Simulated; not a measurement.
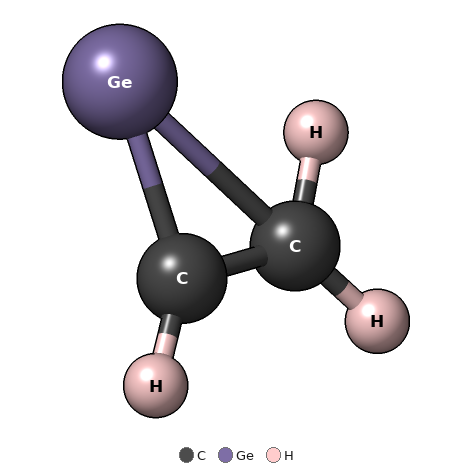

Charge +1, singlet. Computed geometry: PBE0-D4/def2-TZVP optimisation. No frequency run is at hand to confirm it as a minimum. Level of theory: RKS PBE0-D4/def2-TZVPP.

Predict the main results.

The species is C2H3Ge(+).
- HOMO energy (Kohn–Sham orbital): −13.94 eV
- LUMO energy (Kohn–Sham orbital): −8.55 eV
- HOMO–LUMO gap: 5.39 eV

The PBE0-D4/def2-TZVPP run behind this (6 atoms in its input) took 2.1 s on 2 threads of Arm Neoverse V2. The host was shared with other jobs. The program was a development build.
